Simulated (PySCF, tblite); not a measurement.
# C6H11BCl2: geometry, infrared bands and NMR shifts

What infrared bands and NMR shifts should C6H11BCl2 (`C/C=C(\B(Cl)Cl)C(C)C`) show?

Programs: tblite 0.8.0 and PySCF 2.14.0, with density-fitted response routines of our own. Each step states its level of theory. These are calculated values for one molecule in the gas phase, unless marked as measured. Atoms count from 0, in the outputs and in this text.

## (1) The starting structure

20 atoms, charge 0, multiplicity 1; geometry from: force field or distance geometry start.

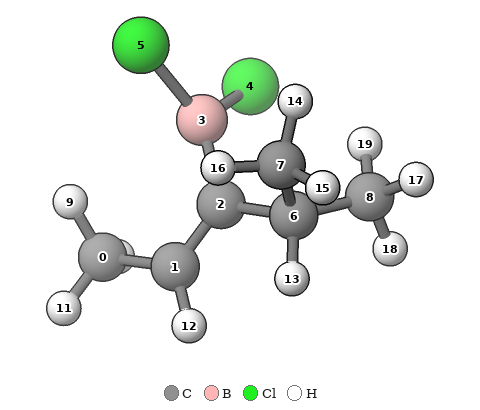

The starting geometry (carbon grey, boron pink, chlorine green, hydrogen white), atoms numbered.

## (2) Geometry optimisation with GFN2-xTB

What the job is given:

```
{"job": {"kind": "relax", "xc": "GFN2-xTB", "basis": "xTB"}, "charge": 0, "multiplicity": 1}
C      2.767300    -0.421200     0.132800
C      1.357400    -0.891400    -0.089900
C      0.374100    -0.030200     0.055400
B      0.617100     1.480900     0.414800
Cl     0.478300     2.060800     2.189100
Cl     0.868200     2.792700    -0.858300
C     -1.033700    -0.527200    -0.171900
C     -1.554400     0.206700    -1.367600
C     -1.897100    -0.365700     1.048300
H      2.916900     0.553500    -0.396500
H      3.020100    -0.338000     1.206800
H      3.412500    -1.173300    -0.359000
H      1.181900    -1.948900    -0.330900
H     -0.941500    -1.599100    -0.483400
H     -1.920600     1.223200    -1.146000
H     -2.425700    -0.380700    -1.744600
H     -0.771600     0.308100    -2.156500
H     -2.974900    -0.307200     0.712000
H     -1.765800    -1.218100     1.734800
H     -1.713900     0.585800     1.607600
```

Started as:

```bash
$ OMP_NUM_THREADS=1 python probes_run.py task.json out
```

One launch serves the whole session: the jobs run in the order shown.

Standard output:

```text
step      E/eV     max force
  0    -783.95559    1.980
  1    -784.23651    1.600
  2    -784.41862    1.071
  3    -784.48197    0.817
  4    -784.51862    0.540
  5    -784.53365    0.312
  6    -784.54456    0.267
  7    -784.55447    0.304
  8    -784.56218    0.296
  9    -784.56819    0.176
 10    -784.57315    0.138
 11    -784.57667    0.125
 12    -784.57896    0.128
 13    -784.58091    0.097
 14    -784.58312    0.113
 15    -784.58563    0.124
 16    -784.58813    0.134
 17    -784.59036    0.120
 18    -784.59241    0.110
 19    -784.59449    0.128
 20    -784.59676    0.113
 21    -784.59941    0.135
 22    -784.60271    0.138
 23    -784.60694    0.153
 24    -784.61222    0.175
 25    -784.61782    0.164
 26    -784.62197    0.113
 27    -784.62436    0.114
 28    -784.62621    0.134
 29    -784.62753    0.127
 30    -784.62921    0.096
 31    -784.63078    0.080
 32    -784.63318    0.109
 33    -784.63518    0.122
 34    -784.63825    0.166
 35    -784.64108    0.142
 36    -784.64391    0.103
 37    -784.64551    0.095
 38    -784.64696    0.102
 39    -784.64818    0.105
 40    -784.64920    0.072
 41    -784.64981    0.040
 42    -784.65023    0.031
 43    -784.65046    0.039
 44    -784.65093    0.045
 45    -784.65123    0.037
 46    -784.65147    0.034
 47    -784.65168    0.035
 48    -784.65194    0.047
 49    -784.65223    0.039
 50    -784.65260    0.043
 51    -784.65308    0.051
 52    -784.65376    0.073
 53    -784.65452    0.087
 54    -784.65517    0.063
 55    -784.65569    0.049
 56    -784.65623    0.054
 57    -784.65686    0.071
 58    -784.65753    0.071
 59    -784.65815    0.053
 60    -784.65876    0.051
 61    -784.65946    0.075
 62    -784.66018    0.089
 63    -784.66073    0.071
 64    -784.66080    0.068
 65    -784.66140    0.047
 66    -784.66170    0.038
 67    -784.66227    0.042
 68    -784.66256    0.043
 69    -784.66302    0.057
 70    -784.66346    0.065
 71    -784.66418    0.052
 72    -784.66476    0.058
 73    -784.66541    0.058
 74    -784.66639    0.064
 75    -784.66785    0.081
 76    -784.66917    0.083
 77    -784.66889    0.179
 78    -784.67054    0.058
 79    -784.67096    0.050
 80    -784.67226    0.061
 81    -784.67269    0.067
 82    -784.67326    0.060
 83    -784.67352    0.038
 84    -784.67378    0.032
 85    -784.67408    0.038
 86    -784.67442    0.042
 87    -784.67475    0.045
 88    -784.67501    0.045
 89    -784.67526    0.031
 90    -784.67545    0.029
 91    -784.67565    0.026
 92    -784.67585    0.029
 93    -784.67601    0.028
 94    -784.67613    0.026
 95    -784.67626    0.027
 96    -784.67638    0.023
 97    -784.67650    0.041
 98    -784.67659    0.024
 99    -784.67667    0.017
100    -784.67671    0.016
101    -784.67680    0.015
102    -784.67687    0.016
103    -784.67692    0.017
104    -784.67695    0.013
105    -784.67698    0.012
106    -784.67701    0.012
107    -784.67703    0.012
108    -784.67706    0.011
109    -784.67708    0.010
110    -784.67710    0.013
111    -784.67713    0.019
112    -784.67716    0.022
113    -784.67722    0.018
114    -784.67729    0.017
115    -784.67737    0.024
116    -784.67747    0.030
117    -784.67758    0.032
118    -784.67770    0.029
119    -784.67781    0.030
120    -784.67793    0.031
121    -784.67808    0.041
122    -784.67832    0.049
123    -784.67864    0.050
124    -784.67903    0.050
125    -784.67954    0.053
126    -784.68024    0.064
127    -784.68111    0.080
128    -784.68140    0.096
129    -784.68018    0.251
130    -784.68311    0.056
131    -784.68376    0.060
132    -784.68439    0.257
133    -784.68599    0.070
134    -784.68675    0.060
135    -784.68645    0.277
136    -784.68859    0.029
137    -784.68904    0.031
138    -784.68939    0.095
139    -784.68965    0.052
140    -784.68990    0.033
141    -784.69058    0.036
142    -784.69108    0.039
143    -784.69137    0.038
144    -784.69177    0.051
145    -784.69208    0.057
146    -784.69258    0.063
147    -784.69370    0.075
148    -784.69459    0.089
149    -784.69511    0.057
150    -784.69533    0.068
151    -784.69574    0.040
152    -784.69606    0.035
153    -784.69656    0.029
154    -784.69670    0.027
155    -784.69683    0.021
156    -784.69691    0.017
157    -784.69695    0.017
158    -784.69698    0.013
159    -784.69701    0.012
160    -784.69706    0.013
161    -784.69709    0.013
162    -784.69712    0.013
163    -784.69716    0.015
164    -784.69721    0.015
165    -784.69728    0.015
166    -784.69734    0.016
167    -784.69742    0.018
168    -784.69750    0.019
169    -784.69759    0.019
170    -784.69768    0.022
171    -784.69777    0.021
172    -784.69787    0.023
173    -784.69798    0.022
174    -784.69806    0.018
175    -784.69812    0.021
176    -784.69818    0.022
177    -784.69827    0.025
178    -784.69837    0.029
179    -784.69846    0.029
180    -784.69855    0.027
181    -784.69864    0.025
182    -784.69876    0.026
183    -784.69890    0.023
184    -784.69911    0.021
185    -784.69921    0.022
186    -784.69941    0.024
187    -784.69954    0.021
188    -784.69965    0.017
189    -784.69972    0.018
190    -784.69977    0.013
191    -784.69980    0.020
192    -784.69983    0.010
```

Hardware: 1 thread of Arm Neoverse V1, shared host.

The steps of the relaxation: (not every step is listed)

| step | energy from step 0 (eV) | largest force (eV/Å) |
| --- | --- | --- |
| 0 | 0.0000 | 1.9805 |
| 1 | -0.2809 | 1.6002 |
| 2 | -0.4630 | 1.0708 |
| 3 | -0.5264 | 0.8174 |
| 4 | -0.5630 | 0.5402 |
| 5 | -0.5781 | 0.3119 |
| 6 | -0.5890 | 0.2671 |
| 7 | -0.5989 | 0.3044 |
| 8 | -0.6066 | 0.2959 |
| 25 | -0.6622 | 0.1638 |
| 42 | -0.6946 | 0.0314 |
| 59 | -0.7026 | 0.0532 |
| 76 | -0.7136 | 0.0832 |
| 93 | -0.7204 | 0.0275 |
| 110 | -0.7215 | 0.0127 |
| 127 | -0.7255 | 0.0804 |
| 144 | -0.7362 | 0.0511 |
| 161 | -0.7415 | 0.0135 |
| 178 | -0.7428 | 0.0289 |
| 187 | -0.7439 | 0.0206 |
| 188 | -0.7441 | 0.0168 |
| 189 | -0.7441 | 0.0177 |
| 190 | -0.7442 | 0.0133 |
| 191 | -0.7442 | 0.0201 |
| 192 | -0.7442 | 0.0098 |

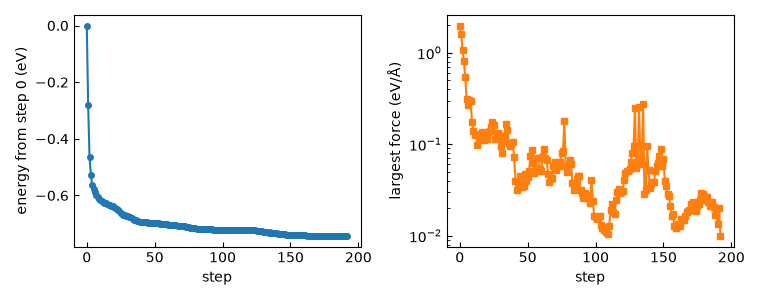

Energy and largest force along the relaxation.

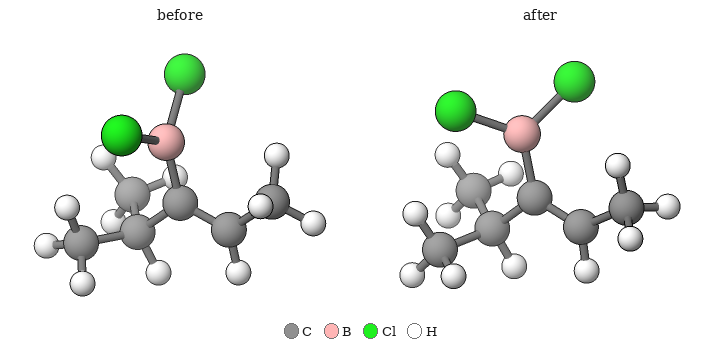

Before and after, at one scale.

Distances of close pairs at the start and the end, largest changes first:

| bond | before (Å) | after (Å) | change (Å) |
| --- | --- | --- | --- |
| B3–Cl4 | 1.872 | 1.724 | -0.148 |
| B3–Cl5 | 1.845 | 1.729 | -0.116 |
| C8–H17 | 1.131 | 1.088 | -0.043 |
| C0–H9 | 1.119 | 1.085 | -0.035 |
| C8–H19 | 1.119 | 1.086 | -0.033 |
| C6–C7 | 1.496 | 1.528 | +0.032 |
| C7–H15 | 1.116 | 1.088 | -0.029 |
| C7–H16 | 1.116 | 1.088 | -0.028 |

The final coordinates are the input of the step that follows.

## (3) Vibrational analysis with GFN2-xTB

What the job is given:

```
{"job": {"kind": "ir", "xc": "GFN2-xTB", "basis": "xTB"}, "charge": 0, "multiplicity": 1}
C      2.835655    -0.542366     0.271026
C      1.395914    -0.805298    -0.001615
C      0.391400     0.078950    -0.037708
B      0.585632     1.622818     0.119309
Cl    -0.402779     2.587637     1.150733
Cl     1.786203     2.466336    -0.796063
C     -1.018180    -0.460046    -0.256323
C     -1.788010     0.370752    -1.282688
C     -1.784883    -0.536032     1.065614
H      3.029002     0.496702     0.514277
H      3.169358    -1.168271     1.098274
H      3.426647    -0.815763    -0.603056
H      1.165581    -1.854982    -0.151753
H     -0.921641    -1.478813    -0.648133
H     -2.003193     1.363436    -0.895775
H     -2.731619    -0.114061    -1.521973
H     -1.210831     0.472676    -2.199204
H     -2.749550    -1.012307     0.905514
H     -1.226351    -1.117566     1.795359
H     -1.953502     0.456878     1.471150
```

Standard output:

```text
mode    cm-1     km/mol
  1      22.6      0.34
  2      56.1      0.19
  3      99.3      0.59
  4     128.5      0.47
  5     153.6      1.36
  6     184.0      1.33
  7     192.4      1.71
  8     210.4      0.29
  9     225.3      0.11
 10     262.7      2.50
 11     279.1      1.02
 12     322.4      0.22
 13     386.5      2.39
 14     432.7      2.04
 15     508.0      3.83
 16     548.7      6.55
 17     582.7     15.46
 18     741.8    110.74
 19     842.6     56.47
 20     852.2     36.37
 21     936.9     12.74
 22     947.1      2.71
 23     986.3      0.65
 24    1014.0     11.69
 25    1024.9      4.11
 26    1039.5     34.45
 27    1114.2      1.56
 28    1141.0      2.77
 29    1186.0     24.68
 30    1202.4     27.11
 31    1290.6     21.46
 32    1310.0      1.36
 33    1361.6      2.50
 34    1398.6     13.03
 35    1403.0      7.43
 36    1417.5      7.22
 37    1467.5     12.90
 38    1475.0      9.64
 39    1491.9      1.41
 40    1493.6      0.72
 41    1502.9      4.26
 42    1505.0      5.05
 43    1660.7     82.53
 44    2921.9     39.70
 45    2998.0     14.65
 46    3012.9     16.97
 47    3022.3     37.79
 48    3029.8      6.32
 49    3033.8     51.82
 50    3036.7     59.10
 51    3038.4     16.63
 52    3047.1     29.01
 53    3063.7     28.58
 54    3077.4     37.11
```

Which atoms move in the most intense modes:

| cm⁻¹ | km/mol | atoms |
| --- | --- | --- |
| 742 | 110.7 | B3 76 % |
| 843 | 56.5 | B3 33 %, H12 13 % |
| 1661 | 82.5 | C1 51 %, C2 43 % |
| 2922 | 39.7 | H13 93 % |
| 3022 | 37.8 | H12 85 % |
| 3034 | 51.8 | H16 52 %, H17 39 % |
| 3037 | 59.1 | H15 65 % |
| 3077 | 37.1 | H9 92 % |

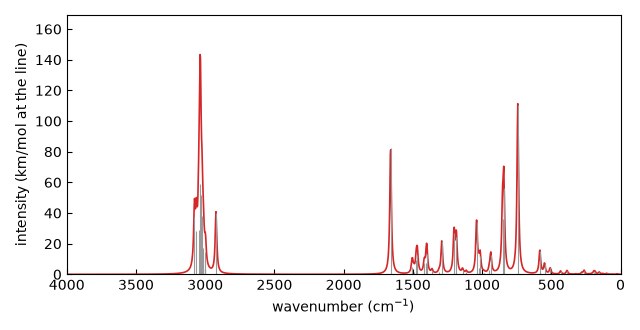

The infrared spectrum from these modes, unscaled. Lines are broadened to a width of 14 cm⁻¹ (Lorentzian).

## (4) Shielding tensors: PBE0/pcSseg-1

The job, as its differences from that of step 3:

```diff
@@ -1,2 +1,2 @@
-{"job": {"kind": "ir", "xc": "GFN2-xTB", "basis": "xTB"}, "charge": 0, "multiplicity": 1}
+{"job": {"kind": "nmr", "xc": "PBE0", "basis": "pcSseg-1"}, "charge": 0, "multiplicity": 1}
 C      2.835655    -0.542366     0.271026
```

With the program's defaults for keys left out, this is: GIAO PBE0/pcSseg-1 NMR shielding, non-relativistic, gas phase.

Standard output:

```text
coarse grid: 17672 points
cycle   1  E = -1179.7740556783  dE =  1.007e+00  |g| = 4.661e-01  |ddm| = 3.935e+00
cycle   2  E = -1179.7707143109  dE =  3.341e-03  |g| = 4.959e-01  |ddm| = 8.853e-01
cycle   3  E = -1179.8344114318  dE = -6.370e-02  |g| = 4.089e-02  |ddm| = 4.678e-01
cycle   4  E = -1179.8347225693  dE = -3.111e-04  |g| = 2.310e-02  |ddm| = 6.958e-02
cycle   5  E = -1179.8348513484  dE = -1.288e-04  |g| = 4.263e-03  |ddm| = 2.468e-02
cycle   6  E = -1179.8348554408  dE = -4.092e-06  |g| = 1.318e-03  |ddm| = 5.416e-03
final grid: 161040 points
cycle   7  E = -1179.8851176110  dE = -6.056e-05  |g| = 9.392e-03  |ddm| = 3.825e-02
cycle   8  E = -1179.8851120486  dE =  5.562e-06  |g| = 1.022e-02  |ddm| = 1.816e-02
cycle   9  E = -1179.8851397355  dE = -2.769e-05  |g| = 1.011e-03  |ddm| = 1.048e-02
cycle  10  E = -1179.8851398996  dE = -1.642e-07  |g| = 4.240e-04  |ddm| = 1.416e-03
cycle  11  E = -1179.8851399432  dE = -4.352e-08  |g| = 1.204e-04  |ddm| = 4.543e-04
cycle  12  E = -1179.8851399466  dE = -3.418e-09  |g| = 3.451e-05  |ddm| = 1.282e-04
cycle  13  E = -1179.8851399469  dE = -2.951e-10  |g| = 6.979e-06  |ddm| = 3.465e-05
converged SCF energy = -1179.8851399469

GIAO shielding tensors (ppm)
atom      isotropic    diamagn.    paramagn.     s11        s22        s33       span
  0 C      164.629     248.089     -83.460    149.685    162.870    181.332     31.648
  1 C       34.966     255.068    -220.102    -74.942     38.177    141.662    216.604
  2 C       29.561     262.357    -232.797    -69.527     20.499    137.710    207.237
  3 B       42.418     191.821    -149.403      3.048     31.047     93.157     90.109
  4 Cl     653.812    1148.795    -494.984    386.018    689.270    886.147    500.129
  5 Cl     635.735    1148.243    -512.508    362.406    688.206    856.592    494.186
  6 C      141.060     243.696    -102.636    122.375    139.177    161.627     39.252
  7 C      164.352     248.665     -84.313    151.245    157.068    184.743     33.498
  8 C      159.710     247.732     -88.021    140.044    155.427    183.660     43.616
  9 H       29.388      30.348      -0.960     24.125     30.389     33.651      9.526
 10 H       29.917      27.944       1.973     25.993     27.507     36.250     10.257
 11 H       29.710      27.932       1.778     26.388     26.844     35.898      9.510
 12 H       25.160      34.482      -9.322     22.191     23.517     29.771      7.580
 13 H       29.438      34.100      -4.662     26.636     27.793     33.885      7.248
 14 H       30.532      30.906      -0.373     26.130     31.477     33.991      7.861
 15 H       30.659      29.794       0.865     26.298     27.820     37.857     11.559
 16 H       30.685      30.694      -0.009     26.712     29.047     36.296      9.584
 17 H       30.588      30.148       0.440     26.592     27.611     37.561     10.969
 18 H       30.624      31.128      -0.503     26.892     28.744     36.237      9.345
 19 H       29.595      31.273      -1.678     24.187     30.688     33.911      9.725
```

It took 70 s on 1 thread of Arm Neoverse V1, shared host; peak memory 0.94 GiB.

The references, computed at this level on geometries of the same kind, shield at (ppm): 1H TMS 31.72, 13C TMS 186.9, 11B BF3·OEt2 100.1, 35Cl HCl 950. Their shielding less the atom's gives the shift. The references are single molecules in the gas phase. Atoms listed in one row are averaged.

| atoms | environment | σ (ppm) | δ (ppm) | δ scaled to CDCl3 |
| --- | --- | --- | --- | --- |
| C2 | fully substituted alkene carbon | 29.6 | 157.4 | 151.7 |
| C1 | alkene CH | 35.0 | 152.0 | 146.4 |
| C6 | allylic sp3 CH | 141.1 | 45.9 | 42.8 |
| C7, C8 | methyl carbon | 162.0 | 24.9 | 22.4 |
| C0 | allylic methyl carbon | 164.6 | 22.3 | 19.8 |
| H12 | hydrogen on an alkene CH | 25.16 | 6.56 | 6.29 |
| H13 | hydrogen on an allylic sp3 CH | 29.44 | 2.28 | 2.25 |
| H9, H10, H11 | hydrogen on an allylic methyl carbon | 29.67 | 2.05 | 2.03 |
| H14, H15, H16, H17, H18, H19 | hydrogen on a methyl carbon | 30.45 | 1.27 | 1.30 |
| B3 | boron bonded to C, 2 Cl | 42.4 | 57.7 | – |
| Cl4, Cl5 | chlorine bonded to B | 645 | 305 | – |

The scaled column applies a straight-line fit of computed shieldings to shifts measured in CDCl3, with any fitted terms for Cl, Br or S neighbours (root-mean-square error 0.16 ppm for H, 1.9 ppm for C).

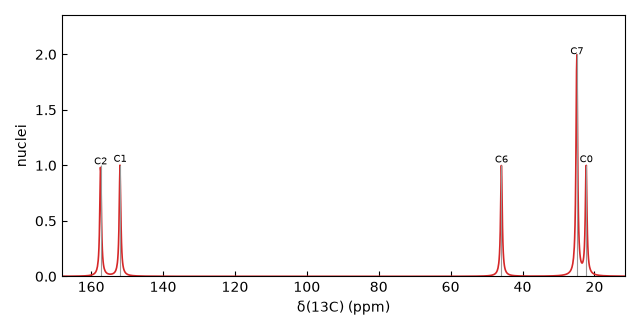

13C lines at the computed shifts, without couplings. Lines are broadened to a width of 0.54 ppm (Lorentzian).

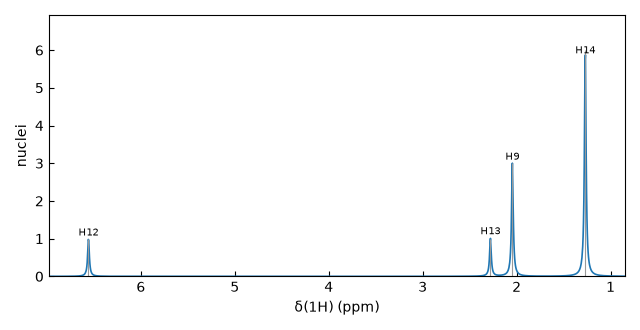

1H lines at the computed shifts, without couplings. Lines are broadened to a width of 0.02 ppm (Lorentzian).

Charges from the same density, by scheme (e):

| atoms | Mulliken | IAO | Hirshfeld | ESP fit |
| --- | --- | --- | --- | --- |
| C0 | -0.21 | -0.43 | -0.12 | -0.38 |
| C1 | -0.15 | -0.09 | -0.02 | 0.07 |
| C2 | -0.33 | -0.15 | -0.09 | -0.34 |
| B3 | 0.49 | 0.12 | 0.17 | 0.26 |
| Cl4, Cl5 | -0.17 | -0.04 | -0.04 | -0.12 |
| C6 | -0.33 | -0.08 | -0.02 | 0.41 |
| C7, C8 | -0.21 | -0.42 | -0.13 | -0.53 |

Hirshfeld charges:

C0 -0.12; C1 -0.02; C2 -0.09; B3 0.17; Cl4 -0.03; Cl5 -0.05; C6 -0.02; C7 -0.12; C8 -0.13; H9 0.03; H10 0.05; H11 0.05; H12 0.05; H13 0.04; H14 0.03; H15 0.04; H16 0.04; H17 0.04; H18 0.03; H19 0.02

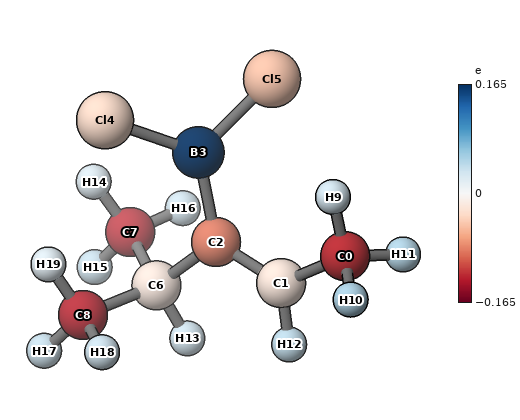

Hirshfeld charges, as colours on the atoms.

Mayer bond orders: C0–C1 1.09, C1–C2 1.85, C2–B3 0.98, B3–Cl4 1.16, B3–Cl5 1.16, C2–C6 0.98, C6–C7 1.03, C6–C8 1.01.

Orbitals, density, ELF and potential are computed afterwards from the orbital file.

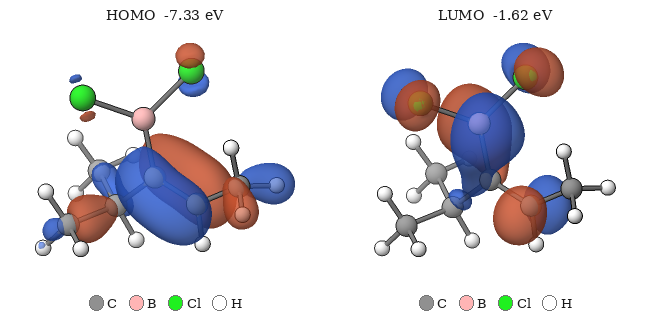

Frontier orbitals at PBE0/pcSseg-1; each surface holds 70 % of the orbital's density, blue and red mark the sign.

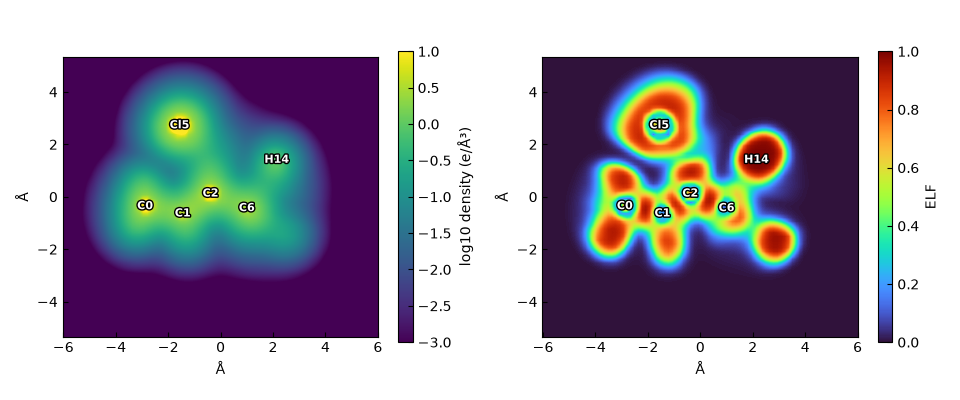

Density (left) and ELF (right) in a plane through or near 6 of the atoms.

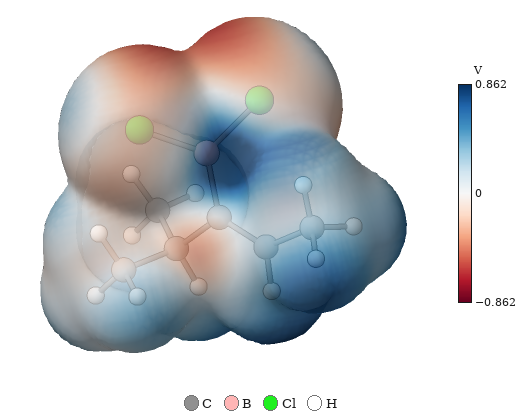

Electrostatic potential on the surface of density 0.002 e/bohr³; red is low, blue high. It runs from -0.52 V near Cl5 to 0.86 V near B3.

## (5) Results

```
                                                                quantity                               value
                               strongest single infrared mode (GFN2-xTB)                742 cm⁻¹, 111 km/mol
                                            zero-point energy (GFN2-xTB)                       99.6 kcal/mol
 13C shifts against TMS (PBE0/pcSseg-1, means over atoms taken as alike)  157.4, 152.0, 45.9, 24.9, 22.3 ppm
  1H shifts against TMS (PBE0/pcSseg-1, means over atoms taken as alike)          6.56, 2.28, 2.05, 1.27 ppm
                             11B shifts against BF3·OEt2 (PBE0/pcSseg-1)                            57.7 ppm
35Cl shifts against HCl (PBE0/pcSseg-1, means over atoms taken as alike)                             305 ppm
                                   surface potential, least and greatest                  -0.52 V and 0.86 V
```

The optimisation took 192 steps and gained 0.744 eV; among the close pairs (by a distance rule), B3–Cl4 changed most, from 1.872 to 1.724 Å. All 54 modes are real, so the xTB geometry is a minimum. The strongest single mode, at 742 cm⁻¹, moves mainly B3. Unscaled tight-binding wavenumbers are off by several per cent, some by more. Its intensities can rank the bands wrongly. H12 (hydrogen on an alkene CH) lies farthest downfield among hydrogen, at 6.56 ppm; attached to an sp2 carbon and in the plane of the double bond. At PBE0/pcSseg-1: The widest tensor belongs to Cl4, Cl5: span 497 ppm, with a paramagnetic part of -504 ppm. At PBE0/pcSseg-1, counted by nearest atom on the grid, the HOMO lies on C1, C2 about 32 % each, the LUMO on B3 44 %; C1 14 %.
